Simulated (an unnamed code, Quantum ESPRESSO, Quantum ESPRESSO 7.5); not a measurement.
# Al(100), 3 layers, 2×2 cell, Cu on a top site: simulated STM images

Aim: filled- and empty-state images of Al(100), 3 layers, 2×2 cell, Cu on a top site in the Tersoff-Hamann picture.

Method: plane-wave DFT, LDA, GBRV ultrasoft pseudopotentials (geometry and cross-check by the unnamed code with PAW datasets; geometry under PBE), in Quantum ESPRESSO 7.5.

**1. The structure**

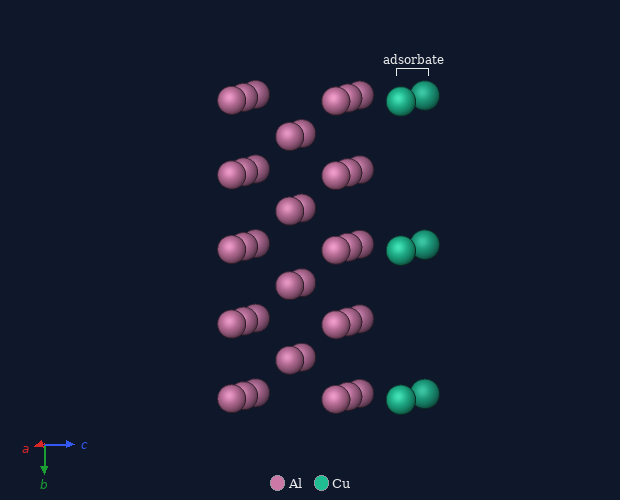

The cell as given, from the side, with the c axis across the page (aluminium pink, copper teal). 1×2×1 cells are drawn. Some periodic images of atoms are drawn too.

The cell holds 13 atoms: 12 Al and 1 Cu. Its edges and angles: a = 5.728 Å, b = 5.728 Å, c = 21.050 Å, α = 90.0°, β = 90.0°, γ = 90.0°. It derives from Al. Vacuum lies along c.

**2. Relaxation with the unnamed code**

The geometry comes first, from a plane-wave PAW code, so that the later runs on this slab share one structure.

input.yaml

```yaml
crystal:
  lattice:
    - [5.7275649276, 0.0, 0.0]
    - [0.0, 5.7275649276, 0.0]
    - [0.0, 0.0, 21.05]
  atoms:
    - { symbol: Al, position: [0.0, 0.0, 0.3562945368] }
    - { symbol: Al, position: [0.0, 0.5, 0.3562945368] }
    - { symbol: Al, position: [0.5, 0.0, 0.3562945368] }
    - { symbol: Al, position: [0.5, 0.5, 0.3562945368] }
    - { symbol: Al, position: [0.25, 0.25, 0.4524940618] }
    - { symbol: Al, position: [0.25, 0.75, 0.4524940618] }
    - { symbol: Al, position: [0.75, 0.25, 0.4524940618] }
    - { symbol: Al, position: [0.75, 0.75, 0.4524940618] }
    - { symbol: Al, position: [0.0, 0.0, 0.5486935867] }
    - { symbol: Al, position: [0.0, 0.5, 0.5486935867] }
    - { symbol: Al, position: [0.5, 0.0, 0.5486935867] }
    - { symbol: Al, position: [0.5, 0.5, 0.5486935867] }
    - { symbol: Cu, position: [0.0, 0.0, 0.6688836105] }
kpoints:
  mp_grid: { grid: [4, 4, 1] }
hamiltonian:
  xc: pbe
scf:
  occupations: { method: fermi_dirac, width: 0.05 }
  convergence: { dr2_threshold: 1.0e-08 }
relax:
  f_tol: 0.02
  constraints: [{ sites: [0, 1, 2, 3] }]
output:
  write_potential: true
  write_density: true
  volumetric_format: npy
```

On the command line:

```bash
> dft run input.yaml --threads 4 --pin off --max-ram 8192MiB --backend cpu --events-out ev --progress --plain --runs-dir out
```

Numbers of over 12 decimals in the logs are rounded to 6 here.

Output:

```text
Engine: dft, aarch64-unknown-linux-gnu
Pseudopotentials: kind: paw
Pseudopotential: Al, paw, valence charge 3, recommended cutoff 420 eV (normal), Al.paw
Pseudopotential: Cu, paw, valence charge 19, recommended cutoff 420 eV (normal), Cu.paw
Functional definition: PBE
  parameter kappa = 0.804
  parameter beta = 0.066725
  exchange = pbe_x(kappa = kappa, mu = beta*pi^2/3)
  correlation = pbe_c(beta = beta)
Crystal: 13 atoms, lattice volume = 690.545 Å³
Basis set: ecut = 420 eV, 13547 PW (Γ), exchange–correlation on 80×80×288 points (8 copies of the dense FFT grid, shifted against one another)
Bands: 41, of which v1, the nominal top of the filled ones, is band 28 counted from 1 (27 counted from 0)
Symmetry: 8 space group operations
Space group: P4mm (ITA 99), of the structure as read, at distance tolerance 8.8e-5 Å
k-points: 6 of 16
Non-local potential: Al, projectors of the file, l = 0: 2, l = 1: 2, l = 2: 1
Non-local potential: Cu, projectors of the file, l = 0: 3, l = 1: 2, l = 2: 3, l = 3: 1
PAW form: soft (Blöchl's): semilocal exchange-correlation on the pseudo side does not see the compensation charge
PAW one-centre angular grid: Al, 110 points (default); XC on 64 Gauss nodes
PAW one-centre angular grid: Cu, 590 points (default); XC on 64 Gauss nodes
Initial density: superposition of atomic densities (neutral atoms: chi_scale 0, normalization atom), corrected by the library's trained network
Initial wavefunctions: pseudopotential atomic-orbital guess
Functional: x = pbe(κ = 0.804, μ = 0.219515), c = pbe(β = 0.066725)
SCF iter   1: F=—  HF=-13069.300637 eV  |F-HF|=—  |Δ(HF+E_count)|=         —  Δρ=3.83e-3  dr2=1.50e0  ethr=1.77e-3  ⟨swp⟩=11.3  Hψ=1449  notcnv=0  defer=6
preconditioner: auto → LDOS  [metal: Δε(μ)=0.032 eV  Ē_g=5.363 eV  σ=0.050 eV  W_gap=0.16  n_scr=66 (ndim 8)  ℏωp=9.7 eV  f_vac=0.532  D(μ)=7.44/eV (n_scr^D=28)  β→1.0]
SCF iter   2: F=—  HF=-13069.195072 eV  |F-HF|=—  |Δ(HF+E_count)|=   1.06e-1  Δρ=1.90e-3  dr2=1.11e-1  ethr=1.77e-3  ⟨swp⟩=2.8  Hψ=353  notcnv=0  defer=19
SCF iter   3: F=—  HF=-13069.193654 eV  |F-HF|=—  |Δ(HF+E_count)|=   1.42e-3  Δρ=5.59e-4  dr2=2.13e-2  ethr=2.02e-4  ⟨swp⟩=2.3  Hψ=374  notcnv=0  defer=22
SCF iter   4: F=—  HF=-13069.194492 eV  |F-HF|=—  |Δ(HF+E_count)|=   8.37e-4  Δρ=1.31e-3  dr2=1.29e-2  ethr=3.87e-5  ⟨swp⟩=2.0  Hψ=327  notcnv=0  defer=22
SCF iter   5: F=—  HF=-13069.192836 eV  |F-HF|=—  |Δ(HF+E_count)|=   1.66e-3  Δρ=4.75e-4  dr2=1.45e-3  ethr=2.35e-5  ⟨swp⟩=2.2  Hψ=292  notcnv=0  defer=22
SCF iter   6: F=—  HF=-13069.192670 eV  |F-HF|=—  |Δ(HF+E_count)|=   1.66e-4  Δρ=1.12e-4  dr2=2.91e-4  ethr=2.63e-6  ⟨swp⟩=2.0  Hψ=363  notcnv=0  defer=22
SCF iter   7: F=—  HF=-13069.192660 eV  |F-HF|=—  |Δ(HF+E_count)|=   1.01e-5  Δρ=2.95e-5  dr2=2.77e-5  ethr=5.29e-7  ⟨swp⟩=2.3  Hψ=342  notcnv=0  defer=22
SCF iter   8: F=—  HF=-13069.193416 eV  |F-HF|=—  |Δ(HF+E_count)|=   7.57e-4  Δρ=6.91e-6  dr2=7.23e-7  ethr=5.04e-8  ⟨swp⟩=2.7  Hψ=353  notcnv=0  defer=22
SCF iter   9: F=—  HF=-13069.193420 eV  |F-HF|=—  |Δ(HF+E_count)|=   3.44e-6  Δρ=2.62e-6  dr2=9.15e-8  ethr=1.31e-9  ⟨swp⟩=2.2  Hψ=363  notcnv=0  defer=22
SCF iter  10: F=-13069.193420 eV  HF=-13069.193420 eV  |F-HF|=4.79e-9  |Δ(HF+E_count)|=   1.71e-8  Δρ=6.63e-7  dr2=9.47e-9  ethr=1.82e-11  ⟨swp⟩=8.0  Hψ=1685  notcnv=0
SCF 1 converged in 10 iterations: F = -13069.193420 eV  dr2 = 9.47e-9
  greatest PAW one-centre occupation: 1.000 electrons in one spin orbital (limit 2), on the Cu atom at site 12 (counted from 0), in its partial waves of l = 0
relax step   1: F+E_penalty+E_count = -13069.19341983 eV  Δ(F+E_penalty+E_count) = +0.000e0 eV  max|allowed force component| = 1.161e0 eV/Å  Δτ_max = 0.0000 Å  (10 SCF iters, accepted)
Initial density: handed on by an earlier stage of this run
Initial wavefunctions: those handed on with the density
iter 1 solved again at ethr=1.20e-3 eV; its pass at ethr=3.10e-3 eV (dr2=6.58e-1 eV) is discarded
SCF iter   1: F=—  HF=-13069.453068 eV  |F-HF|=—  |Δ(HF+E_count)|=         —  Δρ=6.09e-3  dr2=6.78e-1  ethr=1.20e-3  ⟨swp⟩=1.2  Hψ=962  notcnv=0  defer=18
preconditioner: auto → LDOS  [metal: Δε(μ)=0.019 eV  Ē_g=5.388 eV  σ=0.050 eV  W_gap=0.09  n_scr=66 (ndim 8)  ℏωp=9.7 eV  f_vac=0.536  D(μ)=7.19/eV (n_scr^D=28)  β→1.0]
SCF iter   2: F=—  HF=-13069.447047 eV  |F-HF|=—  |Δ(HF+E_count)|=   6.02e-3  Δρ=8.83e-3  dr2=2.95e-1  ethr=1.20e-3  ⟨swp⟩=2.2  Hψ=365  notcnv=0  defer=18
SCF iter   3: F=—  HF=-13069.387231 eV  |F-HF|=—  |Δ(HF+E_count)|=   5.98e-2  Δρ=1.08e-3  dr2=2.04e-2  ethr=5.35e-4  ⟨swp⟩=2.0  Hψ=420  notcnv=0  defer=23
SCF iter   4: F=—  HF=-13069.388507 eV  |F-HF|=—  |Δ(HF+E_count)|=   1.28e-3  Δρ=4.02e-4  dr2=4.15e-3  ethr=3.72e-5  ⟨swp⟩=1.8  Hψ=322  notcnv=0  defer=23
SCF iter   5: F=—  HF=-13069.389410 eV  |F-HF|=—  |Δ(HF+E_count)|=   9.03e-4  Δρ=1.20e-4  dr2=1.80e-4  ethr=7.54e-6  ⟨swp⟩=2.5  Hψ=385  notcnv=0  defer=23
SCF iter   6: F=—  HF=-13069.389418 eV  |F-HF|=—  |Δ(HF+E_count)|=   7.93e-6  Δρ=3.00e-5  dr2=2.18e-5  ethr=3.27e-7  ⟨swp⟩=2.2  Hψ=303  notcnv=0  defer=23
SCF iter   7: F=—  HF=-13069.390145 eV  |F-HF|=—  |Δ(HF+E_count)|=   7.27e-4  Δρ=9.24e-6  dr2=2.39e-6  ethr=3.96e-8  ⟨swp⟩=2.2  Hψ=358  notcnv=0  defer=23
SCF iter   8: F=—  HF=-13069.390152 eV  |F-HF|=—  |Δ(HF+E_count)|=   7.42e-6  Δρ=3.76e-6  dr2=2.76e-7  ethr=4.34e-9  ⟨swp⟩=2.0  Hψ=328  notcnv=0  defer=23
SCF iter   9: F=—  HF=-13069.390152 eV  |F-HF|=—  |Δ(HF+E_count)|=   2.70e-7  Δρ=1.37e-6  dr2=3.85e-8  ethr=5.01e-10  ⟨swp⟩=2.2  Hψ=371  notcnv=0  defer=23
SCF iter  10: F=-13069.390152 eV  HF=-13069.390152 eV  |F-HF|=2.71e-9  |Δ(HF+E_count)|=   2.19e-8  Δρ=6.05e-7  dr2=3.20e-9  ethr=1.82e-11  ⟨swp⟩=9.3  Hψ=1480  notcnv=0
SCF 2 converged in 10 iterations: F = -13069.390152 eV  dr2 = 3.20e-9
relax step   2: F+E_penalty+E_count = -13069.39015240 eV  Δ(F+E_penalty+E_count) = -1.967e-1 eV  max|allowed force component| = 9.188e-1 eV/Å  Δτ_max = 0.1946 Å  (10 SCF iters, accepted)
iter 1 solved again at ethr=1.00e-3 eV; its pass at ethr=3.10e-3 eV (dr2=5.51e-1 eV) is discarded
SCF iter   1: F=—  HF=-13069.589813 eV  |F-HF|=—  |Δ(HF+E_count)|=         —  Δρ=6.68e-3  dr2=5.63e-1  ethr=1.00e-3  ⟨swp⟩=1.2  Hψ=933  notcnv=0  defer=19
preconditioner: auto → LDOS  [metal: Δε(μ)=0.017 eV  Ē_g=5.459 eV  σ=0.050 eV  W_gap=0.09  n_scr=66 (ndim 8)  ℏωp=9.7 eV  f_vac=0.542  D(μ)=6.41/eV (n_scr^D=28)  β→1.0]
SCF iter   2: F=—  HF=-13069.625533 eV  |F-HF|=—  |Δ(HF+E_count)|=   3.57e-2  Δρ=1.07e-2  dr2=4.46e-1  ethr=1.00e-3  ⟨swp⟩=2.0  Hψ=438  notcnv=0  defer=19
SCF iter   3: F=—  HF=-13069.531648 eV  |F-HF|=—  |Δ(HF+E_count)|=   9.39e-2  Δρ=2.76e-3  dr2=3.47e-2  ethr=8.11e-4  ⟨swp⟩=2.0  Hψ=422  notcnv=0  defer=23
SCF iter   4: F=—  HF=-13069.529405 eV  |F-HF|=—  |Δ(HF+E_count)|=   2.24e-3  Δρ=2.91e-4  dr2=2.55e-3  ethr=6.32e-5  ⟨swp⟩=2.0  Hψ=406  notcnv=0  defer=23
SCF iter   5: F=—  HF=-13069.529908 eV  |F-HF|=—  |Δ(HF+E_count)|=   5.03e-4  Δρ=1.06e-4  dr2=2.21e-4  ethr=4.64e-6  ⟨swp⟩=2.2  Hψ=329  notcnv=0  defer=23
SCF iter   6: F=—  HF=-13069.529915 eV  |F-HF|=—  |Δ(HF+E_count)|=   7.00e-6  Δρ=3.53e-5  dr2=2.26e-5  ethr=4.02e-7  ⟨swp⟩=2.0  Hψ=312  notcnv=0  defer=23
SCF iter   7: F=—  HF=-13069.530548 eV  |F-HF|=—  |Δ(HF+E_count)|=   6.33e-4  Δρ=9.91e-6  dr2=1.63e-6  ethr=4.10e-8  ⟨swp⟩=2.0  Hψ=351  notcnv=0  defer=23
SCF iter   8: F=—  HF=-13069.530544 eV  |F-HF|=—  |Δ(HF+E_count)|=   4.76e-6  Δρ=3.14e-6  dr2=1.63e-7  ethr=2.97e-9  ⟨swp⟩=2.2  Hψ=382  notcnv=0  defer=23
SCF iter   9: F=—  HF=-13069.530544 eV  |F-HF|=—  |Δ(HF+E_count)|=   1.14e-7  Δρ=8.29e-7  dr2=1.69e-8  ethr=2.97e-10  ⟨swp⟩=2.3  Hψ=351  notcnv=0  defer=23
SCF iter  10: F=-13069.530544 eV  HF=-13069.530544 eV  |F-HF|=1.53e-10  |Δ(HF+E_count)|=   1.07e-8  Δρ=2.54e-7  dr2=7.08e-10  ethr=1.82e-11  ⟨swp⟩=8.8  Hψ=1411  notcnv=0
SCF 3 converged in 10 iterations: F = -13069.530544 eV  dr2 = 7.08e-10
relax step   3: F+E_penalty+E_count = -13069.53054363 eV  Δ(F+E_penalty+E_count) = -1.404e-1 eV  max|allowed force component| = 4.335e-1 eV/Å  Δτ_max = 0.1946 Å  (10 SCF iters, accepted)
[...]
relax step   4: F+E_penalty+E_count = -13069.64925827 eV  Δ(F+E_penalty+E_count) = -1.187e-1 eV  max|allowed force component| = 2.304e-1 eV/Å  Δτ_max = 0.1963 Å  (9 SCF iters, accepted)
[...]
relax step   5: F+E_penalty+E_count = -13069.67955026 eV  Δ(F+E_penalty+E_count) = -3.029e-2 eV  max|allowed force component| = 5.995e-2 eV/Å  Δτ_max = 0.1494 Å  (9 SCF iters, accepted)
[...]
relax step   6: F+E_penalty+E_count = -13069.67942665 eV  Δ(F+E_penalty+E_count) = +1.236e-4 eV  max|allowed force component| = 6.580e-2 eV/Å  Δτ_max = 0.0476 Å  (8 SCF iters, rejected (line search))
SCF iter   1: F=—  HF=-13069.682015 eV  |F-HF|=—  |Δ(HF+E_count)|=         —  Δρ=6.84e-4  dr2=3.97e-3  ethr=5.66e-5  ⟨swp⟩=3.3  Hψ=563  notcnv=0  defer=26
preconditioner: auto → LDOS  [insulator: Δε(μ)=0.142 eV  Ē_g=5.671 eV  σ=0.050 eV  W_gap=0.51  n_scr=66 (ndim 8)  ℏωp=9.7 eV  f_vac=0.551  D(μ)=3.01/eV (n_scr^D=4)  ε∞_Penn≈3.9  β→1.0]
SCF iter   2: F=—  HF=-13069.684230 eV  |F-HF|=—  |Δ(HF+E_count)|=   2.22e-3  Δρ=1.88e-3  dr2=1.63e-2  ethr=7.22e-6  ⟨swp⟩=2.7  Hψ=510  notcnv=0  defer=26  recentre
SCF iter   3: F=—  HF=-13069.681441 eV  |F-HF|=—  |Δ(HF+E_count)|=   2.79e-3  Δρ=5.35e-4  dr2=1.70e-3  ethr=7.22e-6  ⟨swp⟩=2.5  Hψ=425  notcnv=0  defer=26
SCF iter   4: F=—  HF=-13069.681111 eV  |F-HF|=—  |Δ(HF+E_count)|=   3.30e-4  Δρ=4.02e-5  dr2=1.26e-5  ethr=3.09e-6  ⟨swp⟩=2.2  Hψ=304  notcnv=0  defer=26
SCF iter   5: F=—  HF=-13069.681557 eV  |F-HF|=—  |Δ(HF+E_count)|=   4.46e-4  Δρ=1.85e-5  dr2=1.95e-6  ethr=2.29e-8  ⟨swp⟩=2.8  Hψ=472  notcnv=0  defer=26
SCF iter   6: F=—  HF=-13069.681565 eV  |F-HF|=—  |Δ(HF+E_count)|=   8.36e-6  Δρ=3.57e-6  dr2=1.25e-7  ethr=3.55e-9  ⟨swp⟩=2.5  Hψ=337  notcnv=0  defer=26
SCF iter   7: F=-13069.681565 eV  HF=-13069.681565 eV  |F-HF|=3.14e-8  |Δ(HF+E_count)|=   1.48e-7  Δρ=8.74e-7  dr2=6.48e-9  ethr=1.82e-11  ⟨swp⟩=8.0  Hψ=1673  notcnv=0
SCF 7 converged in 7 iterations: F = -13069.681565 eV  dr2 = 6.48e-9
relax step   7: F+E_penalty+E_count = -13069.68156504 eV  Δ(F+E_penalty+E_count) = -2.015e-3 eV  max|allowed force component| = 4.083e-3 eV/Å  Δτ_max = 0.0220 Å  (7 SCF iters, accepted)
NSCF: frozen V_eff on 6 k-points
the band table was solved once a step of the walk had ended and its energy, with any forces and stress, was formed, with the checks that follow a solve (1738 applications of the Hamiltonian). They found nothing against the state; the energy, forces and stress were not computed again (output.eigenvalues in the input reference)
WARN: The output density's exchange-correlation potential varies sharply where the density is thin. Do not read a vacuum level from v_tot or v_xc, or from such a field of the output density. On a cell that repeats whose density bears no net charge and no dipole along the vacuum's axis use v_es (v_loc + v_h of the components); under efield.dipole_correction with no amplitude use v_es + v_field, which holds any externa [...]
SCF converged after 7 iterations
Free energy (F): -13069.681565 eV
Harris-Foulkes:  -13069.681565 eV  (|F-HF|=3.14e-8)
Internal energy: -13069.654402 eV  (E = F + TS)
E sigma→0 (E₀):  -13069.667984 eV
Entropy (-TS):   -0.027163 eV (-2.089 meV/atom)
Fermi energy:    -0.224976 eV
--- Per-component energies (eV) ---
  E_band       = -817.342322
  E_kinetic    = 560.970051
  E_local      = -18361.518883  (includes V_loc(G=0)·N_el)
  E_nonlocal   = 528.690361
  E_hartree    = 8708.895843
  E_xc         = -554.801865
  E_vxc        = -447.158454  (∫ρ·V_xc dr)
  E_paw        = -7281.879294  (= ΣΔE_a)
  E_vpaw       = -516.115551  (= ΣTr[D̂ρ^β])
  E_aug_tail   = 0.000262  (compensation charges beyond the density's cutoff)
  E_ewald      = 3329.989123
  E_smearing   = -0.027163  (= −TS)
  E_closure    = -0.000000  (closes the sum)
  Σ components = -13069.681565   (vs F -13069.681565, Δ=0.00e0)
--- Forces (eV/Å), atoms counted from 1 ---
  atom   1  Al     0.00000000     0.00000000     0.05138400
  atom   2  Al     0.00000000     0.00000000     0.01291267
  atom   3  Al    -0.00000000     0.00000000     0.01291267
  atom   4  Al     0.00000000     0.00000000    -0.06638165
  atom   5  Al    -0.00217752    -0.00217752    -0.00292261
  atom   6  Al    -0.00217752     0.00217752    -0.00292261
  atom   7  Al     0.00217752    -0.00217752    -0.00292261
  atom   8  Al     0.00217752     0.00217752    -0.00292261
  atom   9  Al    -0.00000000     0.00000000     0.00408314
  atom  10  Al     0.00000000     0.00000000    -0.00094330
  atom  11  Al    -0.00000000     0.00000000    -0.00094330
  atom  12  Al     0.00000000     0.00000000     0.00217682
  atom  13  Cu    -0.00000000     0.00000000    -0.00348876
  max |Σ_I F_I| component: 2.19e-5 eV/Å
--- Band table (eV; the first three rows and the last of 6) ---
  k-point 0: bands = [... 24 lower, -1.0527, -0.7915, -0.7428, -0.2437, -0.2437, 0.0907, 0.0907, 0.3644, ... 9 higher]
  k-point 1: bands = [... 24 lower, -1.4114, -1.3727, -0.6672, 0.1510, 0.3276, 0.5463, 0.8513, 0.9116, ... 9 higher]
  k-point 2: bands = [... 24 lower, -0.9712, -0.8095, -0.7670, 0.0868, 0.1902, 1.0285, 1.0493, 1.0873, ... 9 higher]
  k-point 5: bands = [... 24 lower, -0.4117, -0.2826, 0.1177, 0.1177, 0.2175, 0.9814, 1.0139, 1.0913, ... 9 higher]
--- Relaxed structure (7 steps of the walk, 6 accepted, 0 SCFs on fresh bases) ---
  F+E_penalty+E_count = -13069.68156504 eV   max|allowed force component| = 4.083e-3 eV/Å
  atoms:
    - { symbol: Al, position: [0.0, 0.0, 0.3562945368] }
    - { symbol: Al, position: [0.0, 0.5, 0.3562945368] }
    - { symbol: Al, position: [0.5, 0.0, 0.3562945368] }
    - { symbol: Al, position: [0.5, 0.5, 0.3562945368] }
    - { symbol: Al, position: [0.254406, 0.254406, 0.447678] }
    - { symbol: Al, position: [0.254406, 0.745594, 0.447678] }
    - { symbol: Al, position: [0.745594, 0.254406, 0.447678] }
    - { symbol: Al, position: [0.745594, 0.745594, 0.447678] }
    - { symbol: Al, position: [0, 0.0, 0.526802] }
    - { symbol: Al, position: [0, 0.5, 0.542448] }
    - { symbol: Al, position: [0.5, 0.0, 0.542448] }
    - { symbol: Al, position: [0.5, 0.5, 0.543660] }
    - { symbol: Cu, position: [0, 0.0, 0.634085] }
```

Elapsed: 20 s, on 4 threads of Arm Neoverse V2, shared host; peak memory 0.94 GiB; 77 s of CPU time.

The steps of the relaxation:

| step | energy less that of the first step (eV) | largest force component (eV/Å) |
| --- | --- | --- |
| 1 | 0.0000 | 1.1614 |
| 2 | -0.1967 | 0.9188 |
| 3 | -0.3371 | 0.4335 |
| 4 | -0.4558 | 0.2304 |
| 5 | -0.4861 | 0.0599 |
| 6 | -0.4860 | 0.0658 |
| 7 | -0.4881 | 0.0041 |

Relaxation step 6 was tried and not accepted.

Forces are held to the 8 operations that the run works with; a distortion that breaks them can't arise in this run.

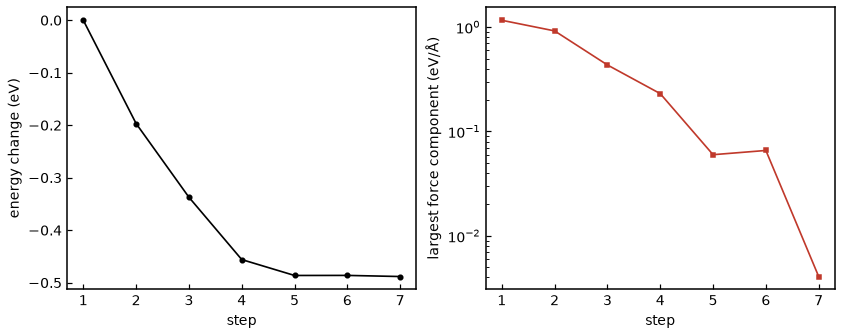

Energy and largest force along the relaxation.

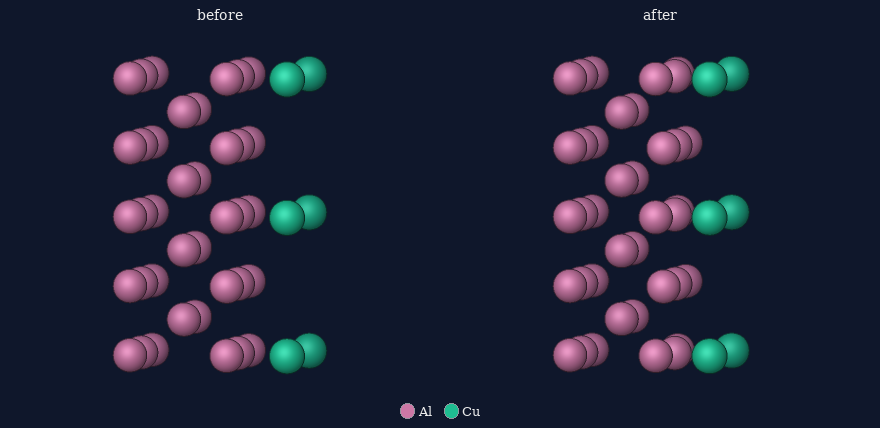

The structure before and after the relaxation, drawn at the same scale.

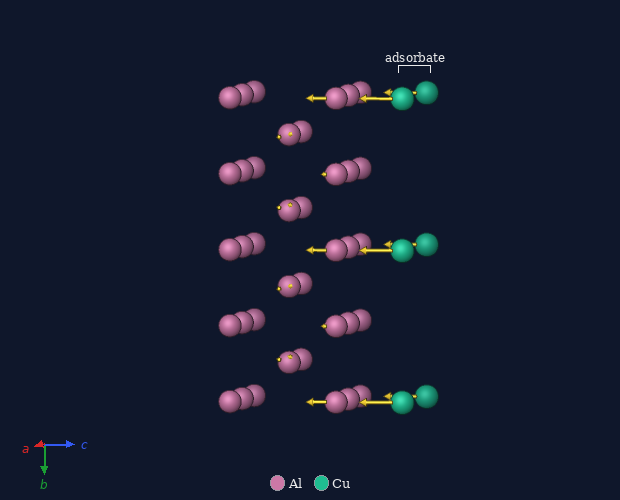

Displacements in the relaxation, exaggerated; the longest in the cell stands for 0.73 Å. 1×2×1 cells are drawn. Some periodic images of atoms are drawn too.

The atoms that moved most (Å):

| atom | dx | dy | dz | length |
| --- | --- | --- | --- | --- |
| Cu13 | 0.000 | 0.000 | -0.733 | 0.733 |
| Al9 | 0.000 | 0.000 | -0.461 | 0.461 |
| Al10 | 0.000 | 0.000 | -0.131 | 0.131 |
| Al11 | 0.000 | 0.000 | -0.131 | 0.131 |
| Al5 | 0.025 | 0.025 | -0.101 | 0.107 |
| Al6 | 0.025 | -0.025 | -0.101 | 0.107 |
| Al7 | -0.025 | 0.025 | -0.101 | 0.107 |
| Al8 | -0.025 | -0.025 | -0.101 | 0.107 |

The relaxation lowers the energy by 38 meV an atom. Held were the atoms numbered 1, 2, 3 and 4; the forces quoted are those on the free ones.

Numbers from this step:

```
free energy             : -13069.6816 eV
energy at zero smearing : -13069.6680 eV
smearing term TS        : 0.02716 eV
Fermi energy            : -0.2250 eV
symmetry operations     : 8
```

(Part 1 of 4 ends here.)

[Logs are printed without paths, hosts, clocks, repeated set-up lines and the standing remarks that a program may print on its own settings, such as how far it seeks lower states.]

[Hosts, paths, dates, database ids (printed as entryN), source tags and the programs' standing remarks are cut or masked in the printed files.]

[Maps of the electrostatic potential energy from the unnamed code leave out the sawtooth potential of an applied field or a dipole correction, so their vacuum need not be flat; planar profiles and work functions include it.]
